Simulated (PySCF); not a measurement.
```xyz
12
charge 0, multiplicity 1
C     1.9818   -0.1955   -0.4163
C     0.9642   -0.0301    0.4066
C    -0.4204   -0.5385    0.1430
C    -1.4145    0.6229    0.0183
Br   -2.3014    0.6670   -1.7251
H     1.8761   -0.7294   -1.3466
H     2.9621    0.1911   -0.1968
H     1.0874    0.5151    1.3339
H    -0.7285   -1.1864    0.9682
H    -0.4164   -1.1406   -0.7663
H    -0.9131    1.5855    0.1122
H    -2.2179    0.5613    0.7502
```

Geometry: a distorted geometry made from a computed GFN2-xTB structure, not a minimum.

Work out the structure from the coordinates.

Formula C₄H₇Br. SMILES: `C=CCCBr`. It has no ring. Among its groups: alkene, C–Br bond. Coordination: 2 C trigonal planar; 2 C tetrahedral.

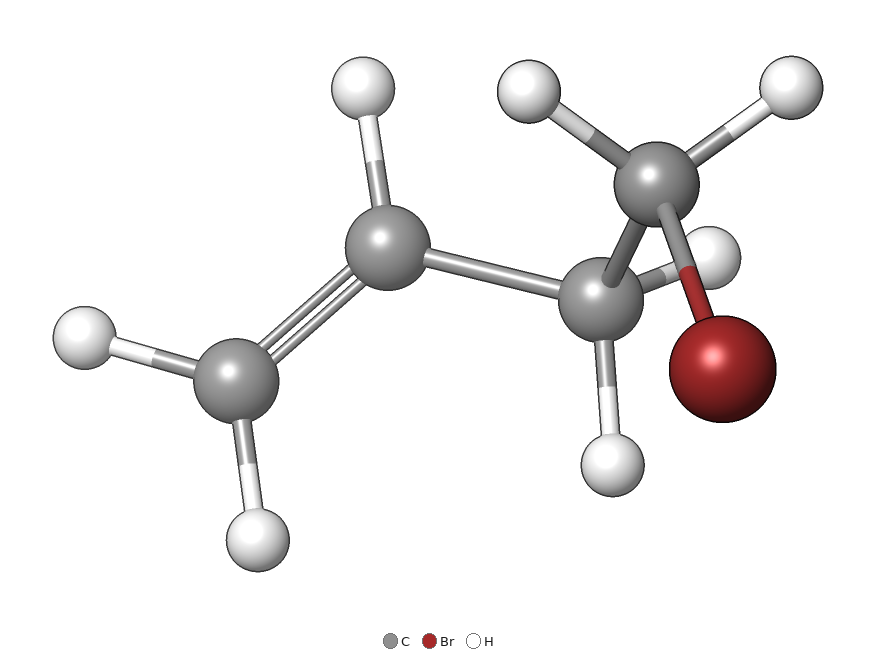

Time and hardware: the PBE0/pcSseg-1 NMR shielding run behind this (12 atoms in its input) needed 12 s on one thread (processor not recorded).
